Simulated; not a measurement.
# 2H-MoSSe bilayer, 2H (AA'): gap against displacement field D/eps0, fitted and tested on a withheld row

System: 2H-MoSSe bilayer, 2H (AA'), 2 Se, 2 Mo and 2 S in the cell. Cell as run: a = 3.214, b = 3.214, c = 49.258 Å, angles 90.0, 90.0, 120.0°, 6 atoms. From the study “The 2H-MoSSe bilayer (2H stacking) between two gates”.

Method: plane-wave DFT, PBE-D3(BJ), built-in PAW; response to a displacement field between two gates. The program's warnings: xc potential rough in thin density. Spin-orbit coupling is left out, which matters for the bands of elements this heavy.

The smaller of the gaps on the path and on the k-mesh, counted as 0 under 0.03 eV.

Results; the value marked ? is withheld:

```
displacement field D/eps0 (V/nm)  gap (eV)
                         -1.8095    0.9650
                               0    0.8719
                         0.90476         ?
                          1.8095    0.7617
                          2.7143    0.7019
                           3.619    0.6408
```

Q: What gap should the row at displacement field D/eps0 = 0.90476 V/nm hold? Fit a suitable law to the other rows.

**Law.** A field shifts band edges to first order where they sit on different layers and to second order through mixing, so the gap is fitted as a parabola in the field. In symbols, E_g = c0 + c1 D + c2 D², with gap in eV.

**Fit.** Least squares on 5 rows gives c0 = 0.870736, c1 = -0.056138 and c2 = -0.0021043.

```
displacement field D/eps0 (V/nm)  computed      fit  computed − fit
                         -1.8095    0.9650  0.96543        -0.00043
                               0    0.8719  0.87074         0.00116
                          1.8095    0.7617  0.76226        -0.00056
                          2.7143    0.7019  0.70286        -0.00096
                           3.619    0.6408  0.64001         0.00079
```

The linear term is -0.0561 eV per V/nm and the quadratic one -0.0021 eV per (V/nm)².

**Prediction.** At displacement field D/eps0 = 0.90476 V/nm the law predicts 0.81822 eV. The computed value is 0.8185 eV, 0.00028 above the prediction (under 0.1 % of it). The row lies between fitted rows, so this is an interpolation. The miss is smaller than the rms residual of the fit, 0.00082.

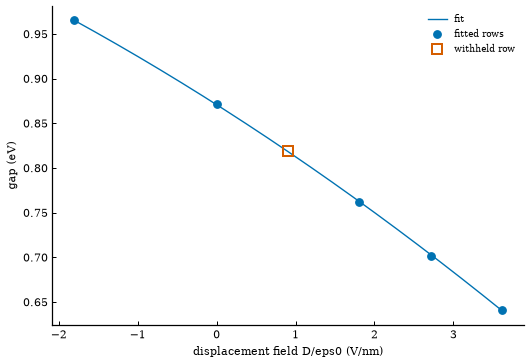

The rows, the fitted law and the withheld row.

Measured cost of this study's runs, whether or not they are used above (PBE-D3(BJ), MoSeS, 6 atoms, k-mesh 24×24×1, cutoff 420 eV), all on 4 threads of Intel Xeon Platinum 8259CL at 2.50GHz (Skylake/Cascade Lake), shared host:

| run | runs | wall time |
| --- | --- | --- |
| SCF, bands and DOS | 3 | 86 to 95 s each |
| SCF and bands | 3 | 76 to 83 s each |

[Logs are printed without paths, hosts, clocks, repeated set-up lines and the standing remarks that a program may print on its own settings, such as how far it seeks lower states.]

[Hosts, paths, dates, database ids (printed as entryN), source tags and the programs' standing remarks are cut or masked in the printed files.]

[Maps of the electrostatic potential energy from the program leave out the sawtooth potential of an applied field or a dipole correction, so their vacuum need not be flat; planar profiles and work functions include it.]
